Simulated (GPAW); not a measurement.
# Fe K-edge XANES of FeNi (Tetrataenite, P4/mmm)

What does one-electron theory with a core hole give for the Fe K edge of FeNi (Tetrataenite, P4/mmm)?

Main program and level: GPAW 26.7.0; X-ray absorption from dipole matrix elements to empty bands, plane-wave PAW LDA.

**1. Set-up**

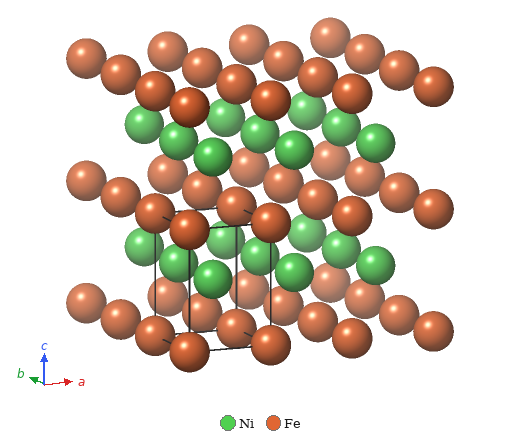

The starting structure, seen slightly off an axis (nickel green, iron orange). 3×3×2 cells are drawn. Some periodic images of atoms are drawn too.

Structure file:

```cif
data_structure
_symmetry_space_group_name_H-M 'P 1'
_symmetry_Int_Tables_number 1
_cell_length_a 2.5330
_cell_length_b 2.5330
_cell_length_c 3.5820
_cell_angle_alpha 90.000
_cell_angle_beta 90.000
_cell_angle_gamma 90.000
_cell_volume 22.98
loop_
_atom_site_label
_atom_site_type_symbol
_atom_site_fract_x
_atom_site_fract_y
_atom_site_fract_z
_atom_site_occupancy
Ni1 Ni 0.50000 0.50000 0.50000 1
Fe2 Fe 0.00000 0.00000 0.00000 1
```

**2. Ground state of the crystal**

The ground state comes first: it tells whether the system has a gap, which decides how the excited electron is treated.

scf.py reads:

```python
import numpy as np
from ase import Atoms
from ase.parallel import parprint, paropen
from gpaw import GPAW, PW, FermiDirac, Mixer, MixerDif, setup_paths
from gpaw.test import gen
setup_paths.insert(0, '.')
gen('Fe', name='nch1s', xcname='LDA', corehole=(1, 0, 0), write_xml=True)
from gpaw.mpi import world
world.barrier()

atoms = Atoms('NiFe',
    cell=[[2.533, 0, 0],
     [0, 2.533, 0],
     [0, 0, 3.582]],
    scaled_positions=[[0.5, 0.5, 0.5],
     [0, 0, 0]],
    magmoms=[2.0, 4.0],
    pbc=True)
atoms.calc = calc = GPAW(legacy_gpaw=True, mode=PW(430), xc='LDA', setups={1: 'nch1s'},
    kpts={'size': (10, 10, 7), 'gamma': True}, occupations=FermiDirac(0.05),
    charge=0, mixer=MixerDif(0.05, 8, 50), maxiter=150,
    convergence={'density': 0.0001}, txt='scf.txt')
energy = atoms.get_potential_energy() + calc.get_reference_energy()
ef = calc.get_fermi_level()
out = dict(energy=energy, fermi=ef, forces=atoms.get_forces().tolist(), magmoms=atoms.get_magnetic_moments().tolist())
parprint(f'all-electron energy {energy:.4f} eV, Fermi level {ef:.4f} eV')
ev = np.array([[calc.get_eigenvalues(k, s) for k in range(len(calc.get_ibz_k_points()))] for s in range(calc.get_number_of_spins())])
out['homo'], out['lumo'], out['counts'] = ev[ev < ef].max(), ev[ev > ef].min(), sorted(set((ev < ef).sum((0, 2)).tolist()))
out['filled'] = (ev[:, 0] < ef).sum(1).tolist()
import json
with paropen('out.json', 'w') as f:
    json.dump(out, f)
```

Launch:

```sh
> OMP_NUM_THREADS=1 mpirun -n 4 gpaw python scf.py
```

Numbers of over 12 decimals in the logs are rounded to 6 here.

Log:

```text
Input parameters:
  convergence: {density: 0.0001}
  kpts: {gamma: True,
         size: (10, 10, 7)}
  maxiter: 150
  mixer: {backend: pulay,
          beta: 0.05,
          method: difference,
          nmaxold: 8,
          weight: 50}
  mode: {ecut: 430.0,
         name: pw}
  occupations: {fixmagmom: False,
                name: fermi-dirac,
                width: 0.05}
  setups: {1: nch1s}

Initialize ...

[... PAW data sets ...]

Reference energy: -75858.535238  # eV

Spin-polarized calculation.
Initial magnetic moment: 6.000000

[... convergence settings ...]
Symmetries present (total): 16
  [... symmetry matrices ...]

700 k-points: 10 x 10 x 7 Monkhorst-Pack grid + [1/20,1/20,0.000000]
84 k-points in the irreducible part of the Brillouin zone
       k-points in crystal coordinates                weights
   0:     0.00000000    0.00000000    0.00000000          1/700
   1:     0.00000000    0.00000000    0.14285714          2/700
   2:     0.00000000    0.00000000    0.28571429          2/700
   3:     0.00000000    0.00000000    0.42857143          2/700
   4:     0.10000000    0.00000000    0.00000000          4/700
   5:     0.10000000    0.00000000    0.14285714          8/700
   6:     0.10000000    0.00000000    0.28571429          8/700
   7:     0.10000000    0.00000000    0.42857143          8/700
   8:     0.10000000    0.10000000    0.00000000          4/700
   9:     0.10000000    0.10000000    0.14285714          8/700
          ...
  83:     0.50000000    0.50000000    0.42857143          2/700

Wave functions: Plane wave expansion
  Cutoff energy: 430.000 eV
  Number of coefficients (min, max): 444, 481
  Pulay-stress correction: 0.000000 eV/Ang^3 (de/decut=0.000000)
  Using FFTW library
  Wavefunction extrapolation:
    Improved wavefunction reuse through dual PAW basis

Occupation numbers: Fermi-Dirac:
  width: 0.0500  # eV

Eigensolver
   Davidson(niter=2)

Densities:
  Coarse grid: 14*14*18 grid
  Fine grid: 28*28*36 grid
  Total Charge: 0.000000

Density mixing:
  Method: difference
  Backend: pulay
  Linear mixing parameter: 0.05
  old densities: 8
  Width of damping distribution: 1.1
  Damping of long wavelength oscillations: 50

[... Hamiltonian set-up ...]
Number of atoms: 2
Number of atomic orbitals: 21
Number of bands in calculation: 21
Number of valence electrons: 24
Bands to converge: occupied

... initialized

Initializing position-dependent things.

Density initialized from atomic densities
Creating initial wave functions:
  21 bands from LCAO basis set

Positions:
   0 Ni     1.266500    1.266500    1.791000    ( 0.0000,  0.0000,  2.0000)
   1 Fe     0.000000    0.000000    0.000000    ( 0.0000,  0.0000,  4.0000)

Unit cell:
           periodic     x           y           z      points  spacing
  1. axis:    yes    2.533000    0.000000    0.000000    14     0.1809
  2. axis:    yes    0.000000    2.533000    0.000000    14     0.1809
  3. axis:    yes    0.000000    0.000000    3.582000    18     0.1990

  Lengths:   2.533000   2.533000   3.582000
  Angles:   90.000000  90.000000  90.000000

Effective grid spacing dv^(1/3) = 0.1868

iter:   1   -17.879202                   +6.0072
iter:   2   -18.254738   -0.80  -1.74    +4.4434
iter:   3   -18.370990   -1.51  -1.77    +3.2757
iter:   4   -18.384011   -2.17  -1.84    +3.2681
iter:   5   -19.518966   -1.56  -1.86    +3.2592
iter:   6   -18.600819   -1.94  -1.74    +3.2541
iter:   7   -18.491297   -2.05  -1.84    +3.2745
iter:   8   -18.434047   -3.10  -2.38    +3.2464
iter:   9   -18.434856   -3.35  -2.90    +3.2560
iter:  10   -18.430742c  -4.24  -2.65    +3.2575
iter:  11   -18.430618c  -4.39  -3.11    +3.2619
iter:  12   -18.430959c  -4.42  -3.38    +3.2624
iter:  13   -18.430286c  -4.98  -3.30    +3.2624
iter:  14   -18.430277c  -6.71  -4.53c   +3.2628
iter:  15   -18.430254c  -6.51  -4.51c   +3.2639
iter:  16   -18.430285c  -6.92  -4.10c   +3.2633
iter:  17   -18.430321c  -6.44  -4.19c   +3.2629
iter:  18   -18.430325c  -7.24  -4.56c   +3.2632
iter:  19   -18.430324c  -8.69c -4.58c   +3.2633

Converged after 19 iterations.

Dipole moment: (-0.000000, -0.000000, -0.000000) |e|*Ang

Total magnetic moment: (0.000000, 0.000000, 3.263265)
Local magnetic moments:
   0 Ni ( 0.000000,  0.000000,  0.683028)
   1 Fe ( 0.000000,  0.000000,  2.584887)

Energy contributions relative to reference atoms: (reference = -75858.535238)

Kinetic:         +8.267456
Potential:       -6.037924
External:        +0.000000
XC:             -20.869214
Entropy (-ST):   -0.008567
Local:           +0.213640
SIC:             +0.000000
--------------------------
Free energy:    -18.434608
Extrapolated:   -18.430324

Spin contamination: 0.102914 electrons
Showing only first 2 kpts
                      Up                     Down
 Kpt  Band  Eigenvalues  Occupancy  Eigenvalues  Occupancy
  0    10      7.28508    1.00000      8.93467    0.00286
  0    11      8.05534    0.99999     10.28215    0.00000
  0    12      8.26444    0.99948     10.28215    0.00000
  0    13      8.26444    0.99948     10.51934    0.00000

  1    10      7.32212    1.00000      8.73962    0.12439
  1    11      8.01630    1.00000     10.13934    0.00000
  1    12      8.12124    0.99997     10.13934    0.00000
  1    13      8.12124    0.99997     10.25594    0.00000

Fermi level: 8.64204

No gap
No difference between direct/indirect transitions

Forces in eV/Ang:
  0 Ni   -0.00000    0.00000    0.00000
  1 Fe   -0.00000    0.00000    0.00000
Scalar-relativistic atomic LDA calculation for Fe (Iron, Z=26)
Core hole in 1s state (1s occupation: 2.0)
600 radial gridpoints.
|------------------------------------------------|
|------------------------------------------------|
[... the atom generator's iteration count ...]

Energy contributions:
-------------------------
Kinetic:    +1284.264080
XC:           -53.235167
Potential:  -2501.009771
-------------------------
Total:      -1269.980858

state      eigenvalue         ekin         rmax
-----------------------------------------------
1s^2.0 :  -256.537163   333.052433        0.038
2s^2.0 :   -30.049693    60.753742        0.223
2p^6.0 :   -25.651450    59.336601        0.180
3s^2.0 :    -3.435663    13.232265        0.701
3p^6.0 :    -2.202535    11.546501        0.712
3d^6.0 :    -0.284898     7.086297        0.707
4s^2.0 :    -0.201423     1.185406        2.391
4p^0.0 :    -0.052601     0.544936        3.296
-----------------------------------------------
(units: Bohr and Hartree)

Generating PAW setup
Kinetic energy of the core from tauc = 1248.722333274889
Cutoffs:
rc(s)=2.200
rc(p)=2.000
rc(d)=2.000
rc(vbar)=1.800
rc(comp)=2.000
rc(nct)=2.200

Kinetic energy of the core states: 1239.375486
Charge: 0.0
Core electrons: 18.0
Valence electrons: 8.0
Pseudo-core charge: 0.898909
Shape function alpha=2.500
Pseudo-electron charge 4.996357
state    eigenvalue         norm
--------------------------------
4s(2) :    -0.201423     1.027602
*s    :     0.798577
4p(0) :    -0.052601     0.991270
*p    :     0.947399
3d(6) :    -0.284898     0.340374
*d    :     0.715102
--------------------------------

Diagonalizing with gridspacing h=0.050

state   all-electron     PAW
-------------------------------
4s:      -0.201423    -0.201507
4p:      -0.052601    -0.052622
3d:      -0.284898    -0.285412
*f:                    0.070434
-------------------------------
all-electron energy -75876.9656 eV, Fermi level 8.6420 eV
```

The job ended after 26 s (4 MPI ranks of Arm Neoverse N1, shared host; peak memory 0.2 GiB).

The mesh shows no gap, so the system is treated as a metal and the core electron is put at the Fermi level (neutral cell).

Site moments (μB): 0.68, 2.58.

**3. Spectrum without a core hole, Fe atom 2**

Without a hole the spectrum is the empty density of states of the right symmetry on the absorber, weighted by matrix elements. It needs only the small cell and serves as the baseline. The data set with a hole of occupation 0 only carries the core orbital.

The absorber has 8 Ni at 2.53 Å and 4 Fe at 2.53 Å (cuboctahedral, site symmetry 4/mmm).

xas.py reads:

```python
import numpy as np
from ase import Atoms
from ase.parallel import parprint, paropen
from gpaw import GPAW, PW, FermiDirac, Mixer, MixerDif, setup_paths
from gpaw.test import gen
setup_paths.insert(0, '.')
gen('Fe', name='nch1s', xcname='LDA', corehole=(1, 0, 0), write_xml=True)
from gpaw.mpi import world
world.barrier()

atoms = Atoms('NiFe',
    cell=[[2.533, 0, 0],
     [0, 2.533, 0],
     [0, 0, 3.582]],
    scaled_positions=[[0.5, 0.5, 0.5],
     [0, 0, 0]],
    magmoms=[2.0, 4.0],
    pbc=True)
atoms.calc = calc = GPAW(legacy_gpaw=True, mode=PW(430), xc='LDA', setups={1: 'nch1s'},
    kpts={'size': (13, 13, 10), 'gamma': True}, occupations=FermiDirac(0.1),
    charge=0, mixer=MixerDif(0.05, 8, 50), maxiter=150,
    convergence={'density': 0.0001}, txt='scf.txt')
energy = atoms.get_potential_energy() + calc.get_reference_energy()
ef = calc.get_fermi_level()
out = dict(energy=energy, fermi=ef, forces=atoms.get_forces().tolist(), magmoms=atoms.get_magnetic_moments().tolist())
parprint(f'all-electron energy {energy:.4f} eV, Fermi level {ef:.4f} eV')
ev = np.array([[calc.get_eigenvalues(k, s) for k in range(len(calc.get_ibz_k_points()))] for s in range(calc.get_number_of_spins())])
out['homo'], out['lumo'], out['counts'] = ev[ev < ef].max(), ev[ev > ef].min(), sorted(set((ev < ef).sum((0, 2)).tolist()))
out['filled'] = (ev[:, 0] < ef).sum(1).tolist()

from ase.units import Ha
from gpaw.xas import dipole_matrix_elements
nb = int(calc.get_number_of_electrons() / 2) + 27
top = nb
nscf = calc.fixed_density(kpts={'size': (7, 7, 5), 'gamma': True},
    convergence={'eigenstates': 1.0}, txt='nscf.txt')
nscf.diagonalize_full_hamiltonian(nbands=nb)
cell = atoms.cell.array
ops = [cell.T @ U.T @ np.linalg.inv(cell.T) for U in nscf.wfs.kd.symmetry.op_scc]
E = np.arange(-25, 34, 0.1)
fwhm = np.interp(E, [4, 25], [1.25, 3.5])
Y, X, zero, highest = 0, 0, 1e9, 1e9
for spin in range(nscf.get_number_of_spins()):
    wfs = nscf.wfs
    A = dipole_matrix_elements(wfs.setups[1])
    eps = np.zeros((wfs.kd.nibzkpts, nb))
    d = np.zeros((3, A.shape[1], wfs.kd.nibzkpts, nb), complex)
    for kpt in wfs.kpt_u:
        if kpt.s == spin and 1 in kpt.P_ani:
            eps[kpt.k] = kpt.eps_n * Ha
            d[:, :, kpt.k] = (kpt.weight * wfs.nspins / 2) ** 0.5 * np.inner(A, kpt.P_ani[1])
    world.sum(eps)
    world.sum(d)
    T = np.einsum('amkn,bmkn->abkn', d, d.conj()).real
    T = sum(np.einsum('ai,ijkn,bj->abkn', R, T, R) for R in ops) / len(ops)
    empty = eps > ef
    zero, highest = min(zero, eps[empty].min()), min(highest, eps[:, top - 1].min())
    lines = [(eps, T, empty)] if spin == 0 else lines + [(eps, T, empty)]
for eps, T, empty in lines:
    f = np.einsum('aakn->akn', T).reshape(3, -1)
    x = eps.ravel() - zero
    w = np.interp(x, E, fwhm) / 2.35482
    g = np.exp(-0.5 * ((E[:, None] - x) / w) ** 2) / (w * (2 * np.pi) ** 0.5)
    Y = Y + (f * empty.ravel()) @ g.T
    X = X + (f * ~empty.ravel()) @ g.T
out.update(E=E.round(2).tolist(), xas=Y.tolist(), xes=X.tolist(), zero=zero, valid=highest - zero, nk=len(eps), nb=nb)
for i in range(0, len(E), 10):
    parprint(f'{E[i]:7.2f}', *(f'{v:10.3e}' for v in Y[:, i]))
import json
with paropen('out.json', 'w') as f:
    json.dump(out, f)
```

Launch:

```sh
> OMP_NUM_THREADS=1 mpirun -n 4 gpaw python xas.py
```

Log:

```text
Input parameters:
  convergence: {density: 0.0001}
  kpts: {gamma: True,
         size: (13, 13, 10)}
  maxiter: 150
  mixer: {backend: pulay,
          beta: 0.05,
          method: difference,
          nmaxold: 8,
          weight: 50}
  mode: {ecut: 430.0,
         name: pw}
  occupations: {fixmagmom: False,
                name: fermi-dirac,
                width: 0.1}
  setups: {1: nch1s}

Initialize ...

[...]
4s:      -0.201423    -0.201507
4p:      -0.052601    -0.052622
3d:      -0.284898    -0.285412
*f:                    0.070434
-------------------------------
all-electron energy -75876.9628 eV, Fermi level 8.6333 eV
 -25.00 7.272e-254 7.272e-254 1.440e-253
 -24.00 4.195e-244 4.195e-244 8.171e-244
 -23.00 1.541e-234 1.541e-234 2.950e-234
 -22.00 3.609e-225 3.609e-225 6.778e-225
[...]
32.00  5.056e-07  5.056e-07  5.629e-07
  33.00  5.167e-07  5.167e-07  5.443e-07
[key lines of the parts left out:]
Converged after 30 iterations.
Dipole moment: (-0.000000, 0.000000, -0.000000) |e|*Ang
Free energy:    -18.452477
Fermi level: 8.63330
```

The job ended after 74 s (4 MPI ranks; peak memory 0.25 GiB; 5 min of CPU time).

The Fe K spectrum, Fe atom 2, no core hole (energy from the lowest empty level; intensity scaled to a mean of 1 over the first 20 eV; polarised curves are means over the symmetry-equivalent atoms):

```csv
E (eV),isotropic,ε ⊥ c,ε ∥ c
-2.0,0.00,0.00,0.00
-0.5,0.03,0.03,0.02
1.0,0.17,0.19,0.14
2.5,0.24,0.24,0.23
4.0,0.29,0.28,0.31
5.5,0.16,0.15,0.18
7.0,0.63,0.59,0.71
8.5,3.79,3.73,3.92
10.0,2.87,2.90,2.82
11.5,2.64,2.71,2.50
13.0,0.49,0.49,0.49
14.5,0.52,0.51,0.54
16.0,0.52,0.54,0.50
17.5,0.50,0.49,0.51
19.0,0.44,0.42,0.46
20.5,0.39,0.40,0.39
22.0,0.46,0.47,0.43
23.5,0.55,0.54,0.57
25.0,0.57,0.55,0.61
26.5,0.52,0.51,0.52
28.0,0.48,0.50,0.46
29.5,0.47,0.48,0.45
31.0,0.43,0.42,0.45
```

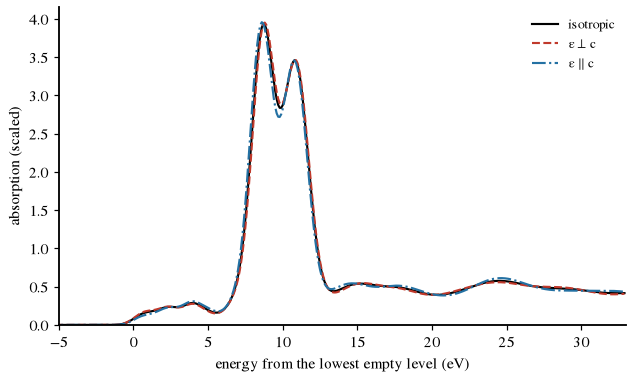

The Fe K edge, Fe atom 2, no core hole: main maxima at 8.7, 10.8 and 24.5 eV.

Main maxima below 30 eV (height): 4.0 eV (0.29), 8.7 eV (3.93), 10.8 eV (3.46), 15.2 eV (0.54) and 24.5 eV (0.58). A K edge sees empty p states. The first eV above the zero hold little dipole weight, as the lowest empty bands are of d character; the main edge, of 4p character, rises through 0.6 near 7 eV above the zero.

The same matrix elements for filled bands give the Fe K emission of Fe atom 2 (ground-state approximation; energy from the lowest empty level, largest value 1):

```csv
E (eV),emission
-24.0,0.00
-22.5,0.00
-21.0,0.00
-19.5,0.00
-18.0,0.00
-16.5,0.00
-15.0,0.00
-13.5,0.00
-12.0,0.00
-10.5,0.00
-9.0,0.00
-7.5,0.06
-6.0,0.23
-4.5,0.55
-3.0,0.93
-1.5,0.77
0.0,0.20
1.5,0.00
3.0,0.00
```

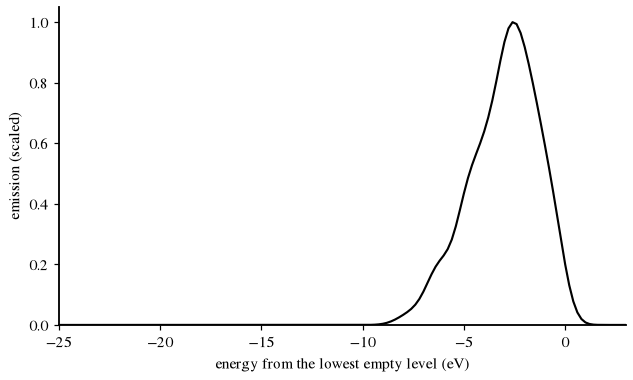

X-ray emission from the filled bands.

Emission maxima: -2.6 eV (1.00).

**4. Supercell without a hole, the energy reference**

The photon energy needs a difference of total energies, so the cell and mesh of the coming hole run are first run without a hole.

scf.py, as its differences from that of step 2:

```diff
@@ -10,12 +10,30 @@
 
-atoms = Atoms('NiFe',
-    cell=[[2.533, 0, 0],
-     [0, 2.533, 0],
-     [0, 0, 3.582]],
-    scaled_positions=[[0.5, 0.5, 0.5],
-     [0, 0, 0]],
-    magmoms=[2.0, 4.0],
+atoms = Atoms('Ni10Fe10',
+    cell=[[-2.533, -5.066, -3.582],
+     [2.533, 5.066, -3.582],
+     [5.066, -2.533, -3.582]],
+    scaled_positions=[[0.55, 0.85, 0.1],
+     [0.05, 0.35, 0.1],
+     [0.15, 0.05, 0.3],
+     [0.75, 0.25, 0.5],
+     [0.85, 0.95, 0.7],
+     [0.25, 0.75, 0.5],
+     [0.65, 0.55, 0.3],
+     [0.35, 0.45, 0.7],
+     [0.95, 0.65, 0.9],
+     [0.45, 0.15, 0.9],
+     [0, 0, 0],
+     [0.5, 0.5, 0],
+     [0.6, 0.2, 0.2],
+     [0.2, 0.4, 0.4],
+     [0.3, 0.1, 0.6],
+     [0.7, 0.9, 0.4],
+     [0.1, 0.7, 0.2],
+     [0.8, 0.6, 0.6],
+     [0.4, 0.8, 0.8],
+     [0.9, 0.3, 0.8]],
+    magmoms=[2.0, 2.0, 2.0, 2.0, 2.0, 2.0, 2.0, 2.0, 2.0, 2.0, 4.0, 4.0, 4.0, 4.0, 4.0, 4.0, 4.0, 4.0, 4.0, 4.0],
     pbc=True)
-atoms.calc = calc = GPAW(legacy_gpaw=True, mode=PW(430), xc='LDA', setups={1: 'nch1s'},
-    kpts={'size': (10, 10, 7), 'gamma': True}, occupations=FermiDirac(0.05),
+atoms.calc = calc = GPAW(legacy_gpaw=True, mode=PW(430), xc='LDA', setups={10: 'nch1s'},
+    kpts={'size': (3, 3, 3), 'gamma': True}, occupations=FermiDirac(0.1),
     charge=0, mixer=MixerDif(0.05, 8, 50), maxiter=150,
```

Launch:

```sh
> OMP_NUM_THREADS=1 mpirun -n 4 gpaw python scf.py
```

Log:

```text
Input parameters:
  convergence: {density: 0.0001}
  kpts: {gamma: True,
         size: (3, 3, 3)}
  maxiter: 150
  mixer: {backend: pulay,
          beta: 0.05,
          method: difference,
          nmaxold: 8,
          weight: 50}
  mode: {ecut: 430.0,
         name: pw}
  occupations: {fixmagmom: False,
                name: fermi-dirac,
                width: 0.1}
  setups: {10: nch1s}

Initialize ...

[...]
*s    :     0.798577
4p(0) :    -0.052601     0.991270
*p    :     0.947399
3d(6) :    -0.284898     0.340374
*d    :     0.715102
--------------------------------

Diagonalizing with gridspacing h=0.050

state   all-electron     PAW
-------------------------------
4s:      -0.201423    -0.201507
4p:      -0.052601    -0.052622
3d:      -0.284898    -0.285412
*f:                    0.070434
-------------------------------
all-electron energy -758769.5790 eV, Fermi level 8.6342 eV
[key lines of the parts left out:]
Converged after 48 iterations.
Dipole moment: (-0.000000, 0.000000, 0.000000) |e|*Ang
Free energy:   -184.494675
Fermi level: 8.63422
```

Wall time 13 min (4 MPI ranks); peak memory 0.51 GiB.

Reference energy: -758769.579 eV with the cores included.

(Part 1 of 3 ends here.)

[Banner, clock and machine lines of the logs are left out without a mark of their own.]

[Logs are printed without paths, hosts, clocks, repeated set-up lines and the standing remarks that a program may print on its own settings, such as how far it seeks lower states.]

[Hosts, paths, dates, database ids (printed as entryN), source tags and the programs' standing remarks are cut or masked in the printed files.]

[Lists of maxima count a maximum above −3 eV only where it reaches 4 % of the highest in the window and stands out from its surroundings by 2 % of it (1.5 % where it reaches 55 %); shoulders and weaker maxima are passed over, and of the rest the first, up to two pre-edge ones and the few strongest are named.]
